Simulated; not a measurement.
Geometry relaxation of C₂H₆S₂ (charge +1)

The run: geometry relaxation of C₂H₆S₂, charge +1, multiplicity 2. Method and program: HF/STO-3G, UHF.

The geometry was optimised with HF/STO-3G. Figures and captions count atoms from 1; the log counts them from 0 in places.

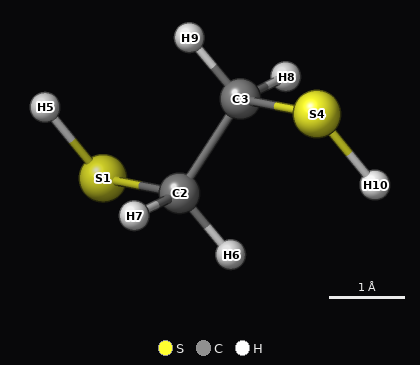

**Figure 1.** The structure as given in the input (ball-and-stick view, seen at a tilt; atoms are numbered from 1 in the order of the input).

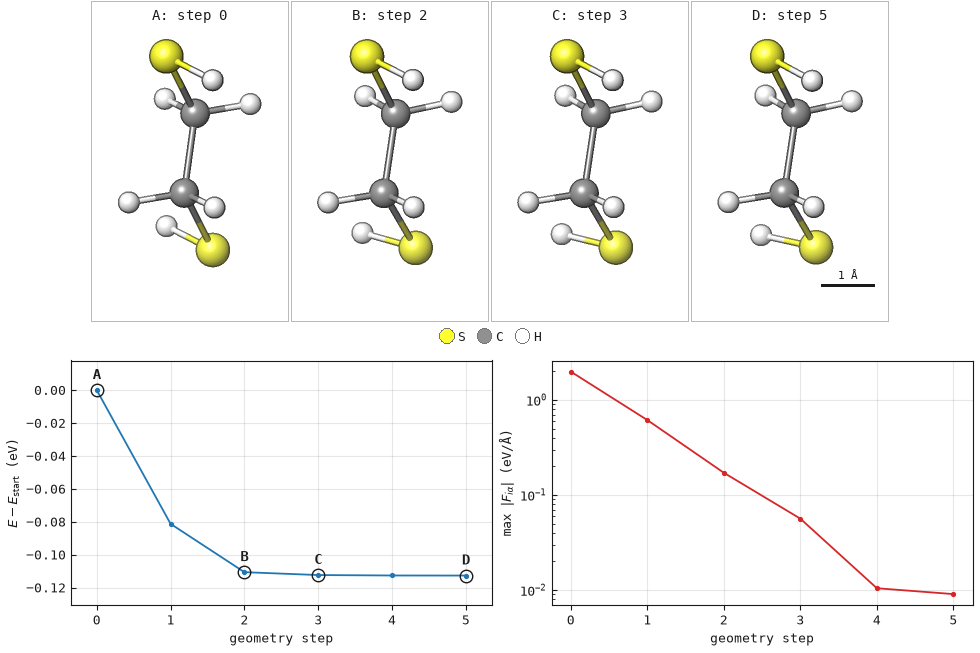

**Figure 2.** Frames of the relaxation (ball-and-stick view, seen at an oblique angle) above the curves, on which the letters mark them (the first geometry is step 0 here and step 1 in the log).

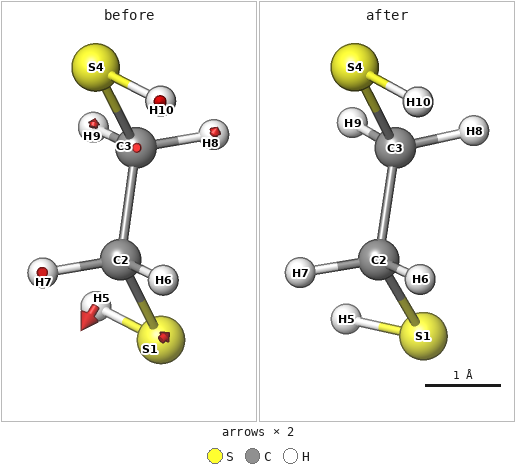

**Figure 3.** Before (left) and after (right) the relaxation, at one scale (ball-and-stick view, seen at an oblique angle). The red arrows give the displacements, magnified 2 times. Over 5 geometry steps the energy falls by 0.113 eV. The largest force component goes from 2 to 0.0091 eV/Å. H5 moves most after the best rigid fit: 0.21 Å. By element the largest moves are H 0.21 Å, S 0.09 Å, C 0.05 Å. Distances before and after: C3–S4 1.804 → 1.857 Å, S4–H10 1.331 → 1.358 Å, C2–C3 1.549 → 1.554 Å. Among the angles that change: S4–C3–H8 110.7° → 105.7°, S1–C2–C3 113.8° → 110.9°, C2–C3–H8 109.2° → 112.0°. (Atoms are counted from 1 in the order of the input.)

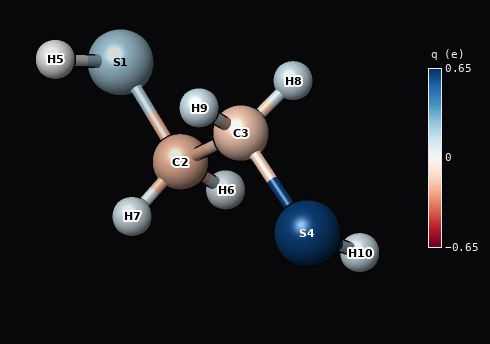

**Figure 4.** Mulliken charges, as the colour of each atom (ball-and-stick view, seen at a tilt; atoms are numbered from 1 in the order of the input). By element: S +0.20 to +0.61, C −0.20 to −0.16 and H −0.01 to +0.13 e.

The input that produced these results follows, with the program's output.

**Input**
```yaml
basis:
  gaussian:
    orbitals: STO-3G
crystal:
  periodic: [false, false, false]
  atoms:
    - {symbol: S, position_ang: [1.858294, -1.022281, 0.697669]}
    - {symbol: C, position_ang: [0.369924, -0.634788, -0.245464]}
    - {symbol: C, position_ang: [-0.369924, 0.634788, 0.245464]}
    - {symbol: S, position_ang: [-1.858294, 1.022281, -0.697669]}
    - {symbol: H, position_ang: [2.512696, 0.086589, 0.362054]}
    - {symbol: H, position_ang: [-0.292600, -1.492825, -0.153077]}
    - {symbol: H, position_ang: [0.601600, -0.527326, -1.304204]}
    - {symbol: H, position_ang: [-0.601600, 0.527326, 1.304204]}
    - {symbol: H, position_ang: [0.292600, 1.492825, 0.153077]}
    - {symbol: H, position_ang: [-2.512696, -0.086589, -0.362054]}
total_charge: 1
magnetization:
  spin_polarized: true
  initial_magnetization: 1
hamiltonian:
  xc: hf
relax: {}
```

Command:
```bash
dft run molecule.yaml --threads 1 --pin off --max-ram 2610MiB --events-out events.jsonl --progress --plain --runs-dir runs
```

**The program's output**
```
The last accepted step is kept in runs//last_step.txt (removed where the run ends without a failure and the disk answers)
Functional definition: HF
  name "HF"
  exchange = exact_x
  correlation = 0
468 factors; integrals over basis functions are off by at most 1.1e-5 eV
mean field evaluation 1: about -23520.8716 eV, gradient 8.5e0 eV
mean field evaluation 2: about -23521.0076 eV, gradient 8.4e0 eV
mean field evaluation 4: about -23521.7054 eV, gradient 8.6e-1 eV
mean field evaluation 8: about -23521.7287 eV, gradient 2.7e-3 eV
mean field evaluation 16: about -23521.7284 eV, gradient 3.4e-4 eV
mean field evaluation 32: about -23521.5945 eV, gradient 4.1e-2 eV
mean field -23522.30098233 eV, -864.4286171125 hartree, gradient 3.2e-5 eV, S^2 0.758128; 2 other end points of the search recorded, 0 dependent functions left out
the calculation of the forces begins
reference -23522.30098233 eV, -864.4286171125 hartree; 25, 24 occupied and 9, 10 virtual orbitals, 468 factors
WARN: the results are in doubt because the forces break the atoms' symmetry
relax step   1: F+E_penalty+E_count = -23522.30098233 eV  Δ(F+E_penalty+E_count) = +0.000e0 eV  max|allowed force component| = 1.984e0 eV/Å  Δτ_max = 0.0000 Å  (128 SCF iters, accepted)
these checks for a lower state are left out or cut short: starts, cluster_reference, orbital_swaps, neighbouring_geometries, increment
468 factors; integrals over basis functions are off by at most 1.1e-5 eV
mean field -23522.38221879 eV, -864.4316024971 hartree, gradient 2.3e-5 eV, S^2 0.758881; 0 other end points of the search recorded, 0 dependent functions left out
the calculation of the forces begins
reference -23522.38221879 eV, -864.4316024971 hartree; 25, 24 occupied and 9, 10 virtual orbitals, 468 factors
relax step   2: F+E_penalty+E_count = -23522.38221879 eV  Δ(F+E_penalty+E_count) = -8.124e-2 eV  max|allowed force component| = 6.144e-1 eV/Å  Δτ_max = 0.1293 Å  (36 SCF iters, accepted)
these checks for a lower state are left out or cut short: starts, cluster_reference, orbital_swaps, neighbouring_geometries, increment
468 factors; integrals over basis functions are off by at most 1.1e-5 eV
mean field evaluation 64: about -23522.4116 eV, gradient 2.1e-5 eV
mean field -23522.41158243 eV, -864.4326815909 hartree, gradient 2.1e-5 eV, S^2 0.759615; 0 other end points of the search recorded, 0 dependent functions left out
the calculation of the forces begins
reference -23522.41158243 eV, -864.4326815909 hartree; 25, 24 occupied and 9, 10 virtual orbitals, 468 factors
relax step   3: F+E_penalty+E_count = -23522.41158243 eV  Δ(F+E_penalty+E_count) = -2.936e-2 eV  max|allowed force component| = 1.713e-1 eV/Å  Δτ_max = 0.0378 Å  (31 SCF iters, accepted)
these checks for a lower state are left out or cut short: starts, cluster_reference, orbital_swaps, neighbouring_geometries, increment
468 factors; integrals over basis functions are off by at most 1.1e-5 eV
mean field -23522.41333398 eV, -864.4327459594 hartree, gradient 2.6e-5 eV, S^2 0.759755; 0 other end points of the search recorded, 0 dependent functions left out
the calculation of the forces begins
reference -23522.41333398 eV, -864.4327459594 hartree; 25, 24 occupied and 9, 10 virtual orbitals, 468 factors
relax step   4: F+E_penalty+E_count = -23522.41333398 eV  Δ(F+E_penalty+E_count) = -1.752e-3 eV  max|allowed force component| = 5.639e-2 eV/Å  Δτ_max = 0.0303 Å  (29 SCF iters, accepted)
these checks for a lower state are left out or cut short: starts, cluster_reference, orbital_swaps, neighbouring_geometries, increment
468 factors; integrals over basis functions are off by at most 1.1e-5 eV
mean field -23522.41359782 eV, -864.4327556552 hartree, gradient 2.3e-5 eV, S^2 0.759771; 0 other end points of the search recorded, 0 dependent functions left out
the calculation of the forces begins
reference -23522.41359782 eV, -864.4327556552 hartree; 25, 24 occupied and 9, 10 virtual orbitals, 468 factors
relax step   5: F+E_penalty+E_count = -23522.41359782 eV  Δ(F+E_penalty+E_count) = -2.638e-4 eV  max|allowed force component| = 1.046e-2 eV/Å  Δτ_max = 0.0155 Å  (30 SCF iters, accepted)
these checks for a lower state are left out or cut short: starts, cluster_reference, orbital_swaps, neighbouring_geometries, increment
468 factors; integrals over basis functions are off by at most 1.2e-5 eV
mean field -23522.41364221 eV, -864.4327572865 hartree, gradient 2.3e-5 eV, S^2 0.759768; 0 other end points of the search recorded, 0 dependent functions left out
the calculation of the forces begins
reference -23522.41364221 eV, -864.4327572865 hartree; 25, 24 occupied and 9, 10 virtual orbitals, 468 factors
relax step   6: F+E_penalty+E_count = -23522.41364221 eV  Δ(F+E_penalty+E_count) = -4.439e-5 eV  max|allowed force component| = 9.072e-3 eV/Å  Δτ_max = 0.0081 Å  (31 SCF iters, accepted)
468 factors; integrals over basis functions are off by at most 1.2e-5 eV
mean field evaluation 96: about -23521.7324 eV, gradient 1.3e0 eV
mean field -23522.41364221 eV, -864.4327572865 hartree, gradient 1.6e-5 eV, S^2 0.759769; 2 other end points of the search recorded, 0 dependent functions left out
the calculation of the forces begins
reference -23522.41364221 eV, -864.4327572865 hartree; 25, 24 occupied and 9, 10 virtual orbitals, 468 factors
Total energy: -23522.41364221 eV, -864.4327572865 hartree
Atom 0 at     1.837240    -0.984883     0.773180 Å, force    -0.000732     0.000918    -0.001068 eV/Å
Atom 1 at     0.387291    -0.623293    -0.234657 Å, force     0.000127    -0.004328     0.002382 eV/Å
Atom 2 at    -0.341698     0.648084     0.280906 Å, force    -0.005046     0.001584    -0.009073 eV/Å
Atom 3 at    -1.881260     1.007487    -0.693188 Å, force     0.001754     0.002240     0.003571 eV/Å
Atom 4 at     2.600687    -0.040897     0.224027 Å, force     0.003732     0.001372     0.000214 eV/Å
Atom 5 at    -0.287201    -1.474314    -0.160916 Å, force    -0.002085     0.000524    -0.000019 eV/Å
Atom 6 at     0.647523    -0.490822    -1.283613 Å, force     0.000526    -0.000436     0.000072 eV/Å
Atom 7 at    -0.667061     0.541800     1.318744 Å, force     0.001015     0.000604     0.003007 eV/Å
Atom 8 at     0.267169     1.547664     0.181050 Å, force     0.000762    -0.000278     0.002532 eV/Å
Atom 9 at    -2.562690    -0.130825    -0.405533 Å, force    -0.000053    -0.002199    -0.001619 eV/Å
Dipole moment:    -1.236108     0.586286    -0.374453 e Å
```

**Trajectory as extended XYZ (Å, eV, eV/Å), 6 frames, from step=1 to step=6**
```
10
Properties=species:S:1:pos:R:3:forces:R:3 step=1 energy=-23522.30098
S     1.8583   -1.0223    0.6977   -0.2498   0.1010   0.1769
C     0.3699   -0.6348   -0.2455   -0.0251  -0.5210  -0.5753
C    -0.3699    0.6348    0.2455    1.9844   0.1077   0.9012
S    -1.8583    1.0223   -0.6977   -0.2221   0.7079  -0.4243
H     2.5127    0.0866    0.3621    0.0477   0.0565  -0.0968
H    -0.2926   -1.4928   -0.1531   -0.0263  -0.0327   0.0437
H     0.6016   -0.5273   -1.3042   -0.0069   0.0784  -0.0327
H    -0.6016    0.5273    1.3042   -0.6032   0.0737   0.0327
H     0.2926    1.4928    0.1531   -0.1407   0.2348  -0.1316
H    -2.5127   -0.0866   -0.3621   -0.7581  -0.8063   0.1061
10
Properties=species:S:1:pos:R:3:forces:R:3 step=2 energy=-23522.38222
S     1.8218   -0.9957    0.7638    0.3759   0.4615  -0.3459
C     0.3780   -0.6322   -0.2532    0.2022   0.0005   0.2613
C    -0.3256    0.6530    0.2741    0.1452  -0.5055   0.4268
S    -1.8489    0.9867   -0.6785   -0.6144   0.5572  -0.5596
H     2.5582    0.0173    0.2629   -0.2596  -0.4886   0.2596
H    -0.2989   -1.4810   -0.1677   -0.0510   0.0828  -0.0138
H     0.6342   -0.5098   -1.3057   -0.0060   0.0398   0.0643
H    -0.6475    0.5449    1.3162    0.1460  -0.0297  -0.1110
H     0.2960    1.5452    0.1832   -0.0690  -0.0108  -0.1151
H    -2.5674   -0.1282   -0.3950    0.1307  -0.1070   0.1333
10
Properties=species:S:1:pos:R:3:forces:R:3 step=3 energy=-23522.41158
S     1.8389   -0.9962    0.7614    0.0768   0.1584  -0.0812
C     0.3871   -0.6306   -0.2436   -0.0193   0.0524   0.0177
C    -0.3397    0.6456    0.2725    0.1713  -0.1148   0.1273
S    -1.8754    1.0078   -0.6952   -0.0989  -0.0089  -0.0270
H     2.5852   -0.0050    0.2609   -0.1128  -0.1522   0.0555
H    -0.2884   -1.4807   -0.1637    0.0034   0.0092  -0.0063
H     0.6414   -0.5017   -1.2950    0.0070   0.0046   0.0216
H    -0.6544    0.5382    1.3146   -0.0338   0.0086  -0.0605
H     0.2760    1.5407    0.1751   -0.0194   0.0102  -0.0361
H    -2.5707   -0.1182   -0.3870    0.0257   0.0326  -0.0110
10
Properties=species:S:1:pos:R:3:forces:R:3 step=4 energy=-23522.41333
S     1.8378   -0.9903    0.7687    0.0425   0.0564  -0.0232
C     0.3888   -0.6266   -0.2389   -0.0420   0.0229   0.0022
C    -0.3405    0.6462    0.2770    0.0484  -0.0288   0.0167
S    -1.8790    1.0073   -0.6960   -0.0249  -0.0317   0.0110
H     2.5938   -0.0260    0.2407   -0.0311  -0.0504   0.0226
H    -0.2861   -1.4773   -0.1631   -0.0002   0.0036  -0.0087
H     0.6470   -0.4946   -1.2887    0.0045  -0.0020   0.0115
H    -0.6629    0.5394    1.3159   -0.0095   0.0042  -0.0149
H     0.2699    1.5448    0.1775   -0.0017   0.0001  -0.0042
H    -2.5689   -0.1230   -0.3930    0.0141   0.0257  -0.0128
10
Properties=species:S:1:pos:R:3:forces:R:3 step=5 energy=-23522.41360
S     1.8376   -0.9865    0.7715    0.0016  -0.0044   0.0068
C     0.3879   -0.6243   -0.2362   -0.0032   0.0072  -0.0009
C    -0.3410    0.6473    0.2795   -0.0044  -0.0041  -0.0105
S    -1.8805    1.0065   -0.6948    0.0017   0.0007   0.0055
H     2.5994   -0.0363    0.2306   -0.0031   0.0008  -0.0056
H    -0.2869   -1.4751   -0.1624    0.0021  -0.0007  -0.0004
H     0.6477   -0.4915   -1.2853    0.0021  -0.0023   0.0007
H    -0.6661    0.5409    1.3174    0.0002   0.0017   0.0046
H     0.2682    1.5466    0.1795   -0.0010   0.0006   0.0018
H    -2.5662   -0.1275   -0.3998    0.0040   0.0004  -0.0022
10
Properties=species:S:1:pos:R:3:forces:R:3 step=6 energy=-23522.41364
S     1.8372   -0.9849    0.7732   -0.0007   0.0009  -0.0011
C     0.3873   -0.6233   -0.2347    0.0001  -0.0043   0.0024
C    -0.3417    0.6481    0.2809   -0.0050   0.0016  -0.0091
S    -1.8813    1.0075   -0.6932    0.0018   0.0022   0.0036
H     2.6007   -0.0409    0.2240    0.0037   0.0014   0.0002
H    -0.2872   -1.4743   -0.1609   -0.0021   0.0005   0.0000
H     0.6475   -0.4908   -1.2836    0.0005  -0.0004   0.0001
H    -0.6671    0.5418    1.3187    0.0010   0.0006   0.0030
H     0.2672    1.5477    0.1810    0.0008  -0.0003   0.0025
H    -2.5627   -0.1308   -0.4055   -0.0001  -0.0022  -0.0016
```

**Results in brief**

- outcome: converged
- total energy: −864.432757 hartree
- basis functions: 34
- largest force: 0.011 eV/Å
- ⟨S²⟩: 0.760
- SCF solution under orbital rotations: stable
- hardware: 1 thread of AMD EPYC (Zen 5), 32 GiB of memory available, shared host
- wall time: 2.3 s
- peak memory: 0.12 GiB
